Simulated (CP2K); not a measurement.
# PBE0/TZV2P-MOLOPT-PBE0-GTH (core potential) run of GeNH4Cl (SMILES [NH2][GeH2][Cl])

What is the energy change on altering one bond length of GeNH4Cl at PBE0/TZV2P-MOLOPT-PBE0-GTH (core potential)? 

Program for the calculation: CP2K 2026.2.

## (1) The system as given

GeNH4Cl has 7 atoms, charge 0, and is taken as a singlet. SMILES: `[NH2][GeH2][Cl]`. The shape is that of a PBE0-D4/def2-TZVP optimisation. This is one conformer, not always the lowest.

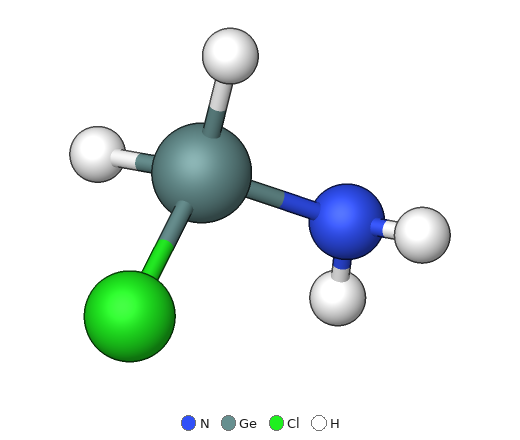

Viewed from a chosen angle; nitrogen blue, germanium teal, chlorine green, hydrogen white.

## (2) The energy at PBE0/TZV2P-MOLOPT-PBE0-GTH (core potential)

The input, qs.inp:

```
&GLOBAL
 PROJECT qs
 RUN_TYPE ENERGY
 PRINT_LEVEL MEDIUM
&END GLOBAL

&FORCE_EVAL
 METHOD QUICKSTEP
 &DFT
  BASIS_SET_FILE_NAME BASIS_MOLOPT_UZH
  BASIS_SET_FILE_NAME BASIS_ADMM_UZH
  POTENTIAL_FILE_NAME POTENTIAL_UZH
  &QS
   METHOD GPW
   EPS_DEFAULT 1.0E-10
  &END QS
  &MGRID
   CUTOFF 400
   REL_CUTOFF 50
   NGRIDS 4
  &END MGRID
  &POISSON
   PERIODIC NONE
   POISSON_SOLVER MULTIPOLE
  &END POISSON
  &SCF
   SCF_GUESS ATOMIC
   EPS_SCF 1.0E-06
   MAX_SCF 40
   &OT
    MINIMIZER DIIS
    PRECONDITIONER FULL_ALL
   &END OT
   &OUTER_SCF
    EPS_SCF 1.0E-06
    MAX_SCF 8
   &END OUTER_SCF
  &END SCF
  &XC
   &XC_FUNCTIONAL
    &PBE
     SCALE_X 0.75
     SCALE_C 1.0
    &END PBE
   &END XC_FUNCTIONAL
   &HF
    FRACTION 0.25
    &SCREENING
     EPS_SCHWARZ 1.0E-09
    &END SCREENING
    &MEMORY
     MAX_MEMORY 1050
    &END MEMORY
   &END HF
  &END XC
  &AUXILIARY_DENSITY_MATRIX_METHOD
   ADMM_TYPE ADMMS
   EXCH_CORRECTION_FUNC PBEX
  &END AUXILIARY_DENSITY_MATRIX_METHOD
  &PRINT
   &MOMENTS
    PERIODIC F
    REFERENCE COM
    MAX_MOMENT 1
   &END MOMENTS
   &MO_CUBES
    NLUMO 3
    NHOMO -1
    WRITE_CUBE F
   &END MO_CUBES
   &HIRSHFELD OFF
   &END HIRSHFELD
  &END PRINT
 &END DFT
 &SUBSYS
  &CELL
   ABC 10.6 9.9 10.2
   PERIODIC NONE
  &END CELL
  &COORD
   UNIT bohr
   N     -1.4983638     0.9741538    -1.3657051
   Ge     1.0958522     0.0062361     0.6674513
   Cl     0.7454970    -3.8826313     1.9549217
   H     -3.2142352     0.9955077    -0.5283674
   H     -1.6230858     0.0277790    -3.0192154
   H      1.0569238     1.6344241     3.0560651
   H      3.5530631     0.1158402    -0.8515106
  &END COORD
  &TOPOLOGY
   &CENTER_COORDINATES
   &END CENTER_COORDINATES
  &END TOPOLOGY
  &KIND N
   BASIS_SET ORB TZV2P-MOLOPT-PBE0-GTH-q5
   BASIS_SET AUX_FIT admm-tzp-q5
   POTENTIAL GTH-PBE0-q5
  &END KIND
  &KIND Ge
   BASIS_SET ORB TZV2P-MOLOPT-PBE0-GTH-q4
   BASIS_SET AUX_FIT admm-tzp-q4
   POTENTIAL GTH-PBE0-q4
  &END KIND
  &KIND Cl
   BASIS_SET ORB TZV2P-MOLOPT-PBE0-GTH-q7
   BASIS_SET AUX_FIT admm-tzp-q7
   POTENTIAL GTH-PBE0-q7
  &END KIND
  &KIND H
   BASIS_SET ORB TZV2P-MOLOPT-PBE0-GTH-q1
   BASIS_SET AUX_FIT admm-tzp-q1
   POTENTIAL GTH-PBE0-q1
  &END KIND
 &END SUBSYS
&END FORCE_EVAL
```

Command:

```sh
$ OMP_NUM_THREADS=1 cp2k.psmp -i qs.inp -o qs.out
```

Log:

```text
CP2K| version string:                                       CP2K version 2026.2
[...]
 GLOBAL| Method name                                                        CP2K
[...]
 GLOBAL| Run type                                                         ENERGY
[...]
 DFT| Spin restricted Kohn-Sham (RKS) calculation                            RKS
 DFT| Multiplicity                                                             1
[...]
 DFT| Charge                                                                   0
[...]
 FUNCTIONAL| PBE:
 QS| Method:                                                                 GPW
[...]
 QS| Density cutoff [a.u.]:                                                200.0
[...]
 QS| Relative density cutoff [a.u.]:                                        25.0
[...]
                             - Atoms:                                          7
[...]
                             - Spherical basis functions:                    143
[...]
 Number of electrons:                                                         20
[...]
     1 OT DIIS     0.15E+00    3.3     0.12265132       -28.8368273219 -2.88E+01
[...]
    25 OT DIIS     0.15E+00    2.2     0.00000087       -31.2555858563 -1.81E-10
  *** SCF run converged in    25 steps ***
[...]
  Overlap energy of the core charge distribution:               0.00000133826464
  Self energy of the core charge distribution:                -72.39873735099890
  Core Hamiltonian energy:                                     18.93603094655570
  Hartree energy:                                              30.24924280331594
  Exchange-correlation energy:                                 -6.19821051180017
  Hartree-Fock Exchange energy:                                -1.84391308166109
  Total energy:                                               -31.25558585632388
[...]
                     Mulliken Population Analysis
 #  Atom  Element  Kind  Atomic population                           Net charge
       1     N        1          5.407161                             -0.407161
       2     Ge       2          3.336260                              0.663740
       3     Cl       3          7.426280                             -0.426280
       4     H        4          0.901622                              0.098378
       5     H        4          0.901242                              0.098758
       6     H        4          1.013527                             -0.013527
       7     H        4          1.013910                             -0.013910
 # Total charge                             20.000000                  0.000000
[...]
  Dipole moment [Debye]
    X= -0.5510129E+00 Y=  0.1347481E+01 Z= -0.8868409E+00  Total=      1.7046428
[...]
 WARNING : did not converge in ot_eigensolver
 number of iterations          299  exceeded maximum
 current gradient / target gradient   1.1185005947953975E-003  /    1.0000000000000001E-005
[...]
 HOMO - LUMO gap [eV] :    8.048415
 ENERGY| Total FORCE_EVAL ( QS ) energy [hartree]            -31.255585856323876
[...]
```

Wall time 58 s (1 thread of Arm Neoverse V2, shared host); peak memory 0.93 GiB.

## (3) The distorted shape at the same level

The input, molecule.xyz:

```xyz
7

N     -1.443071     0.486499    -0.320787
Ge    -0.070271    -0.025701     0.755113
Cl    -0.255671    -2.083601     1.436413
H     -2.351071     0.497799     0.122313
H     -1.509071    -0.014301    -1.195787
H     -0.090871     0.835899     2.019113
H      1.880200     0.061300    -0.450600
```

The input, calc.inp:

```
&GLOBAL
    PROJECT_NAME calc
    RUN_TYPE ENERGY
    PRINT_LEVEL MEDIUM
&END

&FORCE_EVAL
    METHOD QS
    &DFT
        BASIS_SET_FILE_NAME BASIS_MOLOPT_UZH
        BASIS_SET_FILE_NAME BASIS_ADMM_UZH
        POTENTIAL_FILE_NAME POTENTIAL_UZH
        &QS
            METHOD GPW
            EPS_DEFAULT 1.0E-10
        &END
        &MGRID
            CUTOFF 400
            REL_CUTOFF 50
            NGRIDS 4
        &END
        &POISSON
            PERIODIC NONE
            POISSON_SOLVER MULTIPOLE
        &END
        &SCF
            SCF_GUESS ATOMIC
            EPS_SCF 1.0E-06
            MAX_SCF 150
            ADDED_MOS 5
            &DIAGONALIZATION
                ALGORITHM STANDARD
            &END
            &MIXING
                METHOD DIRECT_P_MIXING
                ALPHA 0.4
            &END
        &END
        &XC
            &XC_FUNCTIONAL
                &PBE
                    SCALE_X 0.75
                    SCALE_C 1.0
                &END
            &END
            &HF
                FRACTION 0.25
                &SCREENING
                    EPS_SCHWARZ 1.0E-09
                &END
                &MEMORY
                    MAX_MEMORY 1050
                &END
            &END
        &END
        &AUXILIARY_DENSITY_MATRIX_METHOD
            ADMM_TYPE ADMMS
            EXCH_CORRECTION_FUNC PBEX
        &END
        &PRINT
            &MOMENTS
                PERIODIC F
                REFERENCE COM
                MAX_MOMENT 1
            &END
            &MO ON
                ENERGIES T
                OCCUPATION_NUMBERS T
                NDIGITS 6
                &EACH
                    QS_SCF 0
                &END
                ADD_LAST NUMERIC
            &END
            &HIRSHFELD OFF
            &END
        &END
    &END
    &SUBSYS
        &CELL
            ABC 11.2 9.9 10.2
            PERIODIC NONE
        &END
        &TOPOLOGY
            COORD_FILE_NAME molecule.xyz
            COORD_FILE_FORMAT XYZ
            &CENTER_COORDINATES
            &END
        &END
        &KIND N
            BASIS_SET ORB TZV2P-MOLOPT-PBE0-GTH-q5
            BASIS_SET AUX_FIT admm-tzp-q5
            POTENTIAL GTH-PBE0-q5
        &END
        &KIND Ge
            BASIS_SET ORB TZV2P-MOLOPT-PBE0-GTH-q4
            BASIS_SET AUX_FIT admm-tzp-q4
            POTENTIAL GTH-PBE0-q4
        &END
        &KIND Cl
            BASIS_SET ORB TZV2P-MOLOPT-PBE0-GTH-q7
            BASIS_SET AUX_FIT admm-tzp-q7
            POTENTIAL GTH-PBE0-q7
        &END
        &KIND H
            BASIS_SET ORB TZV2P-MOLOPT-PBE0-GTH-q1
            BASIS_SET AUX_FIT admm-tzp-q1
            POTENTIAL GTH-PBE0-q1
        &END
    &END
&END
```

Command:

```sh
$ OMP_NUM_THREADS=1 cp2k.psmp -i calc.inp > calc.out 2>&1
```

Log:

```text
CP2K| version string:                                       CP2K version 2026.2
[...]
 GLOBAL| Method name                                                        CP2K
[...]
 GLOBAL| Run type                                                         ENERGY
[...]
 DFT| Spin restricted Kohn-Sham (RKS) calculation                            RKS
 DFT| Multiplicity                                                             1
[...]
 DFT| Charge                                                                   0
[...]
 FUNCTIONAL| PBE:
 QS| Method:                                                                 GPW
[...]
 QS| Density cutoff [a.u.]:                                                200.0
[...]
 QS| Relative density cutoff [a.u.]:                                        25.0
[...]
                             - Atoms:                                          7
[...]
                             - Spherical basis functions:                    143
[...]
 Number of electrons:                                                         20
[...]
     1 P_Mix/Diag. 0.40E+00    3.2     3.88064386       -28.8501168927 -2.89E+01
[...]
    16 DIIS/Diag.  0.18E-05    2.1     0.00000093       -31.1803727156 -2.17E-11
  *** SCF run converged in    16 steps ***
[...]
  Overlap energy of the core charge distribution:               0.00000081360632
  Self energy of the core charge distribution:                -72.39873735099890
  Core Hamiltonian energy:                                     18.71754471010193
  Hartree energy:                                              30.42753878211171
  Exchange-correlation energy:                                 -6.11624136654932
  Hartree-Fock Exchange energy:                                -1.81047830389659
  Total energy:                                               -31.18037271562484
[...]
                     Mulliken Population Analysis
 #  Atom  Element  Kind  Atomic population                           Net charge
       1     N        1          5.379562                             -0.379562
       2     Ge       2          3.410324                              0.589676
       3     Cl       3          7.391124                             -0.391124
       4     H        4          0.898807                              0.101193
       5     H        4          0.895181                              0.104819
       6     H        4          1.003882                             -0.003882
       7     H        4          1.021120                             -0.021120
 # Total charge                             20.000000                 -0.000000
[...]
  Dipole moment [Debye]
    X= -0.1486396E+01 Y=  0.1123414E+01 Z= -0.3315063E+00  Total=      1.8924398
 ENERGY| Total FORCE_EVAL ( QS ) energy [hartree]            -31.180372715624841
[...]
```

It took 37 s on 1 thread of Arm Neoverse V2, shared host; peak memory 0.97 GiB.

## (4) What came out

At PBE0/TZV2P-MOLOPT-PBE0-GTH (core potential):

| quantity | value |
| --- | --- |
| first shape: total energy | -31.25559 Eh |
| first shape: dipole moment | 1.70 D |
| first shape: HOMO energy | -7.87 eV |
| first shape: LUMO energy | 0.18 eV |
| first shape: HOMO–LUMO gap | 8.05 eV |
| distorted shape: total energy | -31.18037 Eh |
| distorted shape: dipole moment | 1.89 D |
| distorted shape: HOMO energy | -7.89 eV |
| distorted shape: LUMO energy | -2.11 eV |
| distorted shape: HOMO–LUMO gap | 5.78 eV |
| energy change with the Ge2–H7 bond stretched from 1.530 to 2.295 Å | 2.047 eV |

**Reading.** With the Ge2–H7 bond stretched from 1.530 to 2.295 Å the energy rises by 2.05 eV (47 kcal/mol).
